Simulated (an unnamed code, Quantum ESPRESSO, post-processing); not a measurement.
# Thickness dependence of honeycomb InSb, part 5 of 8

Aim: screening, gap and ionisation potential of honeycomb InSb against the number of layers.

Quantum ESPRESSO 7.5; plane-wave DFT, PBEsol, GBRV ultrasoft pseudopotentials; geometry by the unnamed code with PAW datasets.

So far. Step 12 (Ground state, 2 layers: field 0.1 V/Å): By band count these two levels touch or overlap: there is no gap, and they are no band edges. Step 13 (Electrostatic potential, 2 layers): The slope in the vacuum is 0.100 eV/Å for an applied 0.10 V/Å, as it should be.

## Step 14: Bands along a path, 2 layers: no field

File n2.f0.bands.in:

```
&control
  prefix = 'n2.f0.bands'
  outdir = './out'
  pseudo_dir = './pseudo'
  calculation = 'bands'
  tefield = .true.
  dipfield = .true.
/
&system
  ibrav = 0
  nat = 4
  ntyp = 2
  ecutwfc = 40
  ecutrho = 200
  occupations = 'smearing'
  smearing = 'fd'
  degauss = 0.004
  edir = 3
  emaxpos = 0.97
  eopreg = 0.04
  eamp = 0.0
  nbnd = 32
/
&electrons
  conv_thr = 1e-07
  mixing_beta = 0.4
  electron_maxstep = 120
  mixing_mode = 'local-TF'
/
ATOMIC_SPECIES
  Sb  121.7600  sb_pbesol_v1.4.uspp.F.UPF
  In  114.8180  in_pbesol_v1.4.uspp.F.UPF
CELL_PARAMETERS angstrom
  4.67900729856369 0.00000000000000 0.00000000000000
  -2.33950364928185 4.05213918504896 0.00000000000000
  0.00000000000000 0.00000000000000 21.80000000000000
ATOMIC_POSITIONS crystal
  Sb  0.666666666667 0.333333333333 0.392518513644
  In  0.333333333333 0.666666666667 0.432903308130
  Sb  0.333333333333 0.666666666667 0.572030953345
  In  0.666666666667 0.333333333333 0.602547224881
K_POINTS crystal_b
4
  0.0000000000 0.0000000000 0.0000000000 12
  0.5000000000 0.0000000000 0.0000000000 12
  0.3333333333 0.3333333333 0.0000000000 12
  0.0000000000 0.0000000000 0.0000000000 1
```

On the command line:

```sh
> cp -r out/n2.f0.save out/n2.f0.bands.save
> cp out/n2.f0.xml out/n2.f0.bands.xml
> OMP_NUM_THREADS=1 mpirun -n 4 pw.x -nk 4 -in n2.f0.bands.in > n2.f0.bands.out
```

The log of the run:

```text
[banner, memory and clock lines left out]
Program PWSCF v.7.5 starts

          URL

     Presently no symmetry can be used with electric field

     Atomic positions and unit cell read from directory:
     ./out/n2.f0.bands.save/

     G-vector sticks info

     bravais-lattice index     =            0
     lattice parameter (alat)  =       8.8420  a.u.
     unit-cell volume          =    2789.2740 (a.u.)^3
     number of atoms/cell      =            4
     number of atomic types    =            2
     number of electrons       =        56.00
     number of Kohn-Sham states=           32
     kinetic-energy cutoff     =      40.0000  Ry
     charge density cutoff     =     200.0000  Ry
     Exchange-correlation= SLA  PW   PSX  PSC
                           (   1   4  10   8   0   0   0)

     celldm(1)=   8.842042  celldm(2)=   0.000000  celldm(3)=   0.000000
     celldm(4)=   0.000000  celldm(5)=   0.000000  celldm(6)=   0.000000

     crystal axes: (cart. coord. in units of alat)
               a(1) = (   1.000000   0.000000   0.000000 )
               a(2) = (  -0.500000   0.866025   0.000000 )
               a(3) = (   0.000000   0.000000   4.659108 )

     reciprocal axes: (cart. coord. in units 2 pi/alat)
               b(1) = (  1.000000  0.577350 -0.000000 )
               b(2) = (  0.000000  1.154701  0.000000 )
               b(3) = (  0.000000 -0.000000  0.214633 )

     PseudoPot. # 1 for Sb read from file:
     ./pseudo/sb_pbesol_v1.4.uspp.F.UPF
     Pseudo is Ultrasoft + core correction, Zval = 15.0
     Generated by new atomic code, or converted to UPF format
     Using radial grid of  891 points,  6 beta functions with:
                l(1) =   0
                l(2) =   0
                l(3) =   1
                l(4) =   1
                l(5) =   2
                l(6) =   2
     Q(r) pseudized with  8 coefficients,  rinner =    1.350   1.350   1.350
                                                       1.350   1.350

     PseudoPot. # 2 for In read from file:
     ./pseudo/in_pbesol_v1.4.uspp.F.UPF
     Pseudo is Ultrasoft + core correction, Zval = 13.0
     Generated by new atomic code, or converted to UPF format
     Using radial grid of  889 points,  6 beta functions with:
                l(1) =   0
                l(2) =   0
                l(3) =   1
                l(4) =   1
                l(5) =   2
                l(6) =   2
     Q(r) pseudized with  6 coefficients,  rinner =    1.400   1.400   1.400
                                                       1.400   1.400

     atomic species   valence    mass     pseudopotential
     Sb               15.00   121.76000     Sb( 1.00)
     In               13.00   114.81800     In( 1.00)

     No symmetry found

   Cartesian axes

     site n.     atom                  positions (alat units)
         1        Sb     tau(   1) = (   0.5000000   0.2886751   1.8287861  )
         2        In     tau(   2) = (  -0.0000000   0.5773503   2.0169432  )
         3        Sb     tau(   3) = (  -0.0000000   0.5773503   2.6651539  )
         4        In     tau(   4) = (   0.5000000   0.2886751   2.8073326  )

     number of k points=    37  Fermi-Dirac smearing, width (Ry)=  0.0040
                       cart. coord. in units 2pi/alat
        k(    1) = (   0.0000000   0.0000000   0.0000000), wk =   0.0540541
        k(    2) = (   0.0416667   0.0240563   0.0000000), wk =   0.0540541
        k(    3) = (   0.0833333   0.0481125   0.0000000), wk =   0.0540541
        k(    4) = (   0.1250000   0.0721688   0.0000000), wk =   0.0540541
        k(    5) = (   0.1666667   0.0962250   0.0000000), wk =   0.0540541
        k(    6) = (   0.2083333   0.1202813   0.0000000), wk =   0.0540541
        k(    7) = (   0.2500000   0.1443376   0.0000000), wk =   0.0540541
        k(    8) = (   0.2916667   0.1683938   0.0000000), wk =   0.0540541
        k(    9) = (   0.3333333   0.1924501   0.0000000), wk =   0.0540541
        k(   10) = (   0.3750000   0.2165064   0.0000000), wk =   0.0540541
        k(   11) = (   0.4166667   0.2405626   0.0000000), wk =   0.0540541
        k(   12) = (   0.4583333   0.2646189   0.0000000), wk =   0.0540541
        k(   13) = (   0.5000000   0.2886751   0.0000000), wk =   0.0540541
        k(   14) = (   0.4861111   0.3127314   0.0000000), wk =   0.0540541
        k(   15) = (   0.4722222   0.3367877   0.0000000), wk =   0.0540541
        k(   16) = (   0.4583333   0.3608439   0.0000000), wk =   0.0540541
        k(   17) = (   0.4444444   0.3849002   0.0000000), wk =   0.0540541
        k(   18) = (   0.4305556   0.4089564   0.0000000), wk =   0.0540541
        k(   19) = (   0.4166667   0.4330127   0.0000000), wk =   0.0540541
        k(   20) = (   0.4027778   0.4570690   0.0000000), wk =   0.0540541
        k(   21) = (   0.3888889   0.4811252   0.0000000), wk =   0.0540541
        k(   22) = (   0.3750000   0.5051815   0.0000000), wk =   0.0540541
        k(   23) = (   0.3611111   0.5292377   0.0000000), wk =   0.0540541
        k(   24) = (   0.3472222   0.5532940   0.0000000), wk =   0.0540541
        k(   25) = (   0.3333333   0.5773503   0.0000000), wk =   0.0540541
        k(   26) = (   0.3055556   0.5292377   0.0000000), wk =   0.0540541
        k(   27) = (   0.2777778   0.4811252   0.0000000), wk =   0.0540541
        k(   28) = (   0.2500000   0.4330127   0.0000000), wk =   0.0540541
        k(   29) = (   0.2222222   0.3849002   0.0000000), wk =   0.0540541
        k(   30) = (   0.1944444   0.3367877   0.0000000), wk =   0.0540541
        k(   31) = (   0.1666667   0.2886751   0.0000000), wk =   0.0540541
        k(   32) = (   0.1388889   0.2405626   0.0000000), wk =   0.0540541
        k(   33) = (   0.1111111   0.1924501   0.0000000), wk =   0.0540541
        k(   34) = (   0.0833333   0.1443376   0.0000000), wk =   0.0540541
        k(   35) = (   0.0555556   0.0962250   0.0000000), wk =   0.0540541
        k(   36) = (   0.0277778   0.0481125   0.0000000), wk =   0.0540541
        k(   37) = (   0.0000000   0.0000000   0.0000000), wk =   0.0540541

     Dense  grid:   133181 G-vectors     FFT dimensions: (  40,  40, 192)

     Smooth grid:    95379 G-vectors     FFT dimensions: (  36,  36, 180)

     The potential is recalculated from file :
     ./out/n2.f0.bands.save/charge-density

     negative rho (up, down):  3.259E-04 0.000E+00

     Adding external electric field

     Computed dipole along edir(3) :
        Dipole                0.3301 Ry au,          0.8390 Debye
        Dipole field          0.0015 Ry au,

        Potential amp.       -0.1176 Ry
        Total length         39.5482 bohr

     Starting wfcs are   36 randomized atomic wfcs

[...]
k = 0.4583 0.3608 0.0000 ( 11916 PWs)   bands (ev):

   -29.5783 -29.5765 -29.5330 -29.5300 -29.5295 -28.5287 -28.5271 -28.4810
   -28.4805 -28.4707 -15.7066 -15.6620 -15.6458 -15.6035 -15.5755 -14.6980
   -14.6721 -14.6446 -14.5956 -14.5698 -10.0022  -8.7341  -6.6666  -5.6094
    -3.2282  -2.6360  -1.8708  -0.9615  -0.2577   0.8956   1.4677   2.5790

          k = 0.4444 0.3849 0.0000 ( 11913 PWs)   bands (ev):

   -29.5783 -29.5766 -29.5330 -29.5300 -29.5295 -28.5286 -28.5272 -28.4810
   -28.4805 -28.4707 -15.7059 -15.6623 -15.6460 -15.6034 -15.5755 -14.6971
   -14.6726 -14.6450 -14.5953 -14.5701  -9.9854  -8.7188  -6.6675  -5.6147
    -3.3790  -2.6040  -2.0118  -0.9595  -0.1698   1.0960   1.5987   2.6675

          k = 0.4306 0.4090 0.0000 ( 11927 PWs)   bands (ev):

   -29.5782 -29.5767 -29.5330 -29.5300 -29.5295 -28.5285 -28.5272 -28.4810
   -28.4805 -28.4707 -15.7050 -15.6626 -15.6463 -15.6034 -15.5756 -14.6961
   -14.6733 -14.6454 -14.5949 -14.5705  -9.9650  -8.7002  -6.6697  -5.6224
    -3.5328  -2.5777  -2.1514  -0.9630  -0.0897   1.3469   1.7178   2.7863

          k = 0.4167 0.4330 0.0000 ( 11935 PWs)   bands (ev):

   -29.5781 -29.5767 -29.5330 -29.5300 -29.5295 -28.5285 -28.5273 -28.4810
   -28.4806 -28.4706 -15.7041 -15.6630 -15.6465 -15.6034 -15.5756 -14.6949
   -14.6740 -14.6458 -14.5945 -14.5709  -9.9419  -8.6794  -6.6738  -5.6330
    -3.6801  -2.5651  -2.2704  -0.9719  -0.0207   1.6382   1.8089   2.8793

          k = 0.4028 0.4571 0.0000 ( 11943 PWs)   bands (ev):

   -29.5780 -29.5768 -29.5330 -29.5299 -29.5296 -28.5284 -28.5274 -28.4810
   -28.4806 -28.4706 -15.7033 -15.6634 -15.6467 -15.6035 -15.5757 -14.6938
   -14.6749 -14.6461 -14.5941 -14.5712  -9.9174  -8.6574  -6.6802  -5.6464
    -3.8136  -2.5866  -2.3409  -0.9857   0.0376   1.8580   1.9691   2.8563

          k = 0.3889 0.4811 0.0000 ( 11951 PWs)   bands (ev):

   -29.5779 -29.5769 -29.5330 -29.5299 -29.5296 -28.5283 -28.5275 -28.4810
   -28.4806 -28.4706 -15.7025 -15.6637 -15.6469 -15.6035 -15.5756 -14.6925
   -14.6759 -14.6465 -14.5937 -14.5715  -9.8928  -8.6356  -6.6888  -5.6624
    -3.9277  -2.6478  -2.3532  -1.0034   0.0864   1.8912   2.3062   2.7815

          k = 0.3750 0.5052 0.0000 ( 11957 PWs)   bands (ev):

   -29.5778 -29.5770 -29.5329 -29.5299 -29.5296 -28.5282 -28.5276 -28.4810
   -28.4806 -28.4706 -15.7018 -15.6640 -15.6471 -15.6035 -15.5756 -14.6913
   -14.6768 -14.6467 -14.5934 -14.5717  -9.8699  -8.6157  -6.6991  -5.6796
    -4.0186  -2.7173  -2.3371  -1.0233   0.1261   1.9025   2.6278   2.7311

          k = 0.3611 0.5292 0.0000 ( 11945 PWs)   bands (ev):

   -29.5777 -29.5771 -29.5329 -29.5299 -29.5296 -28.5281 -28.5277 -28.4810
   -28.4806 -28.4706 -15.7013 -15.6642 -15.6471 -15.6036 -15.5756 -14.6903
   -14.6776 -14.6469 -14.5932 -14.5719  -9.8509  -8.5993  -6.7097  -5.6959
    -4.0839  -2.7732  -2.3150  -1.0426   0.1561   1.9021   2.6410   2.9845

          k = 0.3472 0.5533 0.0000 ( 11949 PWs)   bands (ev):

   -29.5776 -29.5772 -29.5329 -29.5299 -29.5296 -28.5280 -28.5277 -28.4810
   -28.4806 -28.4706 -15.7011 -15.6643 -15.6472 -15.6036 -15.5756 -14.6896
   -14.6782 -14.6470 -14.5931 -14.5720  -9.8379  -8.5881  -6.7182  -5.7084
    -4.1227  -2.8081  -2.2973  -1.0574   0.1753   1.8973   2.6100   3.2268

          k = 0.3333 0.5774 0.0000 ( 11949 PWs)   bands (ev):

   -29.5776 -29.5773 -29.5329 -29.5299 -29.5296 -28.5279 -28.5278 -28.4810
   -28.4806 -28.4706 -15.7010 -15.6644 -15.6472 -15.6036 -15.5755 -14.6894
   -14.6784 -14.6470 -14.5930 -14.5720  -9.8331  -8.5841  -6.7217  -5.7134
    -4.1354  -2.8198  -2.2904  -1.0633   0.1820   1.8944   2.5994   3.3147

          k = 0.3056 0.5292 0.0000 ( 11955 PWs)   bands (ev):

   -29.5777 -29.5772 -29.5329 -29.5299 -29.5296 -28.5281 -28.5277 -28.4810
   -28.4806 -28.4706 -15.7013 -15.6643 -15.6472 -15.6035 -15.5757 -14.6903
   -14.6776 -14.6469 -14.5932 -14.5720  -9.8557  -8.6031  -6.7005  -5.6860
    -4.0880  -2.7753  -2.3234  -1.0341   0.1543   1.9145   2.6359   3.1233

          k = 0.2778 0.4811 0.0000 ( 11971 PWs)   bands (ev):

   -29.5778 -29.5770 -29.5330 -29.5299 -29.5296 -28.5282 -28.5276 -28.4810
   -28.4806 -28.4706 -15.7019 -15.6642 -15.6471 -15.6033 -15.5763 -14.6923
   -14.6758 -14.6466 -14.5934 -14.5722  -9.9279  -8.6650  -6.6201  -5.5892
    -3.9573  -2.6529  -2.4180  -0.9494   0.0803   1.9813   2.6593   2.8966

          k = 0.2500 0.4330 0.0000 ( 11961 PWs)   bands (ev):

   -29.5779 -29.5769 -29.5330 -29.5299 -29.5296 -28.5283 -28.5275 -28.4810
   -28.4806 -28.4707 -15.7027 -15.6641 -15.6470 -15.6029 -15.5774 -14.6947
   -14.6734 -14.6463 -14.5935 -14.5728 -10.0463  -8.7699  -6.4637  -5.4147
    -3.7611  -2.5786  -2.4392  -0.8463   0.0006   2.0544   2.4439   2.9940

          k = 0.2222 0.3849 0.0000 ( 11945 PWs)   bands (ev):

   -29.5780 -29.5769 -29.5331 -29.5299 -29.5296 -28.5284 -28.5275 -28.4809
   -28.4806 -28.4708 -15.7033 -15.6639 -15.6471 -15.6022 -15.5793 -14.6971
   -14.6707 -14.6459 -14.5933 -14.5740 -10.1973  -8.9083  -6.2295  -5.1702
    -3.5162  -2.7110  -2.2091  -0.7973  -0.0122   1.9459   2.3596   2.9810

          k = 0.1944 0.3368 0.0000 ( 11913 PWs)   bands (ev):

   -29.5780 -29.5769 -29.5332 -29.5299 -29.5295 -28.5285 -28.5276 -28.4809
   -28.4806 -28.4709 -15.7040 -15.6635 -15.6474 -15.6014 -15.5818 -14.6996
   -14.6675 -14.6457 -14.5929 -14.5758 -10.3639  -9.0653  -5.9304  -4.8740
    -3.2388  -2.8214  -1.9359  -0.8479   0.0853   1.6815   2.3607   2.7396

          k = 0.1667 0.2887 0.0000 ( 11933 PWs)   bands (ev):

   -29.5779 -29.5769 -29.5334 -29.5298 -29.5295 -28.5285 -28.5277 -28.4809
   -28.4806 -28.4710 -15.7049 -15.6627 -15.6482 -15.6005 -15.5848 -14.7021
   -14.6641 -14.6457 -14.5923 -14.5781 -10.5309  -9.2255  -5.5909  -4.5492
    -2.9519  -2.8569  -1.6438  -0.9576   0.2440   1.4040   2.2632   2.5377

          k = 0.1389 0.2406 0.0000 ( 11877 PWs)   bands (ev):

   -29.5778 -29.5770 -29.5335 -29.5298 -29.5295 -28.5285 -28.5278 -28.4808
   -28.4806 -28.4711 -15.7059 -15.6613 -15.6493 -15.5994 -15.5877 -14.7045
   -14.6604 -14.6460 -14.5914 -14.5805 -10.6865  -9.3766  -5.2515  -4.2153
    -2.8086  -2.6392  -1.3510  -1.0728   0.3865   1.1414   2.1220   2.3335

          k = 0.1111 0.1925 0.0000 ( 11879 PWs)   bands (ev):

   -29.5777 -29.5771 -29.5336 -29.5297 -29.5296 -28.5285 -28.5280 -28.4807
   -28.4806 -28.4712 -15.7072 -15.6596 -15.6507 -15.5984 -15.5906 -14.7069
   -14.6567 -14.6465 -14.5905 -14.5830 -10.8224  -9.5094  -4.9715  -3.8636
    -2.6097  -2.3645  -1.1575  -1.0769   0.4049   0.9410   1.9508   2.1741

          k = 0.0833 0.1443 0.0000 ( 11875 PWs)   bands (ev):

   -29.5776 -29.5772 -29.5338 -29.5297 -29.5296 -28.5284 -28.5281 -28.4807
   -28.4806 -28.4713 -15.7087 -15.6578 -15.6521 -15.5975 -15.5929 -14.7091
   -14.6533 -14.6470 -14.5896 -14.5851 -10.9328  -9.6179  -4.7969  -3.4603
    -2.3215  -2.1269  -1.1716  -0.8422   0.1838   0.8474   1.7156   2.1392

          k = 0.0556 0.0962 0.0000 ( 11885 PWs)   bands (ev):

   -29.5775 -29.5773 -29.5339 -29.5296 -29.5296 -28.5284 -28.5282 -28.4806
   -28.4806 -28.4714 -15.7100 -15.6561 -15.6534 -15.5968 -15.5947 -14.7108
   -14.6506 -14.6476 -14.5889 -14.5868 -11.0140  -9.6979  -4.7148  -3.0152
    -2.0482  -1.9458  -1.0518  -0.6640  -0.1909   0.6954   1.5092   2.2001

          k = 0.0278 0.0481 0.0000 ( 11901 PWs)   bands (ev):

   -29.5774 -29.5773 -29.5339 -29.5296 -29.5296 -28.5284 -28.5283 -28.4806
   -28.4806 -28.4714 -15.7110 -15.6550 -15.6543 -15.5963 -15.5958 -14.7120
   -14.6489 -14.6481 -14.5884 -14.5879 -11.0635  -9.7469  -4.6839  -2.6160
    -1.8726  -1.8331  -0.7915  -0.5692  -0.5515   0.3903   1.4103   2.2974

          k = 0.0000 0.0000 0.0000 ( 11921 PWs)   bands (ev):

   -29.5774 -29.5774 -29.5339 -29.5296 -29.5296 -28.5284 -28.5284 -28.4806
   -28.4806 -28.4715 -15.7113 -15.6547 -15.6547 -15.5962 -15.5962 -14.7124
   -14.6483 -14.6483 -14.5883 -14.5883 -11.0802  -9.7633  -4.6765  -2.4420
    -1.7948  -1.7948  -0.8262  -0.5165  -0.5165   0.1610   1.3863   2.3466

     XML data file, pseudopotentials, collected wavefunctions

```

Read from the output:

| Property | Result |
| --- | --- |
| dipole along the normal | 0.1747 e·Å |
| valence top, on the run's zero | -0.5165 eV |
| conduction bottom, on the run's zero | -0.5515 eV |

Band numbers count within the set of bands kept for display. The electronic bands at the labelled points (eV, zero at the Fermi level; # counts the bands kept):

```
point     #3     #4     #5     #6    #7    #8    #9   #10
    Γ  -1.25  -1.25  -0.28   0.03  0.03  0.71  1.93  2.89
    M  -2.40  -2.18  -1.08  -0.43  0.12  1.18  1.79  3.03
    K  -3.59  -2.27  -1.74  -0.52  0.73  2.44  3.15  3.86
    Γ  -1.25  -1.25  -0.28   0.03  0.03  0.71  1.93  2.89
```

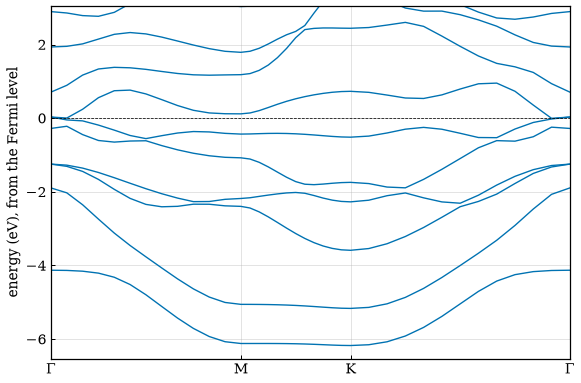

Electronic bands along the path.

By band count these two levels touch or overlap: there is no gap, and they are no band edges.

## Step 15: Polarisability from the dipole between 0 and 0.1 V/A, 2 layers

This step gave:

| Quantity | Value |
| --- | --- |
| change of slope in the vacuum | 0.09996 eV/Å |
| polarisability a cell | 11.36 Å³ |
| sheet polarisability 4πα/A | 7.530 Å |

Table of change of the potential energy, second field less first by z:

```
z (Å)  change of the potential energy, second field less first (eV)
    0                                                        -0.355
    2                                                        -0.511
    4                                                        -0.312
    6                                                        -0.115
    8                                                      -0.00174
   10                                                       0.00193
   12                                                        4.9e-4
   14                                                       0.00577
   16                                                         0.139
   18                                                         0.336
   20                                                         0.536
```

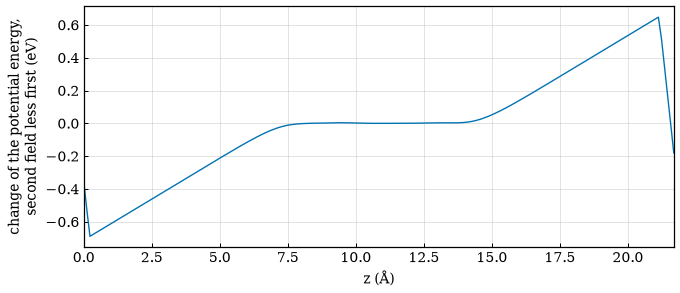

Change of the potential energy, second field less first against z.

(Continued in part 6 of 8.)

[Logs are printed without paths, hosts, clocks, repeated set-up lines and the standing remarks that a program may print on its own settings, such as how far it seeks lower states.]

[Hosts, paths, dates, database ids (printed as entryN), source tags and the programs' standing remarks are cut or masked in the printed files.]

[Maps of the electrostatic potential energy from the unnamed code leave out the sawtooth potential of an applied field or a dipole correction, so their vacuum need not be flat; planar profiles and work functions include it.]
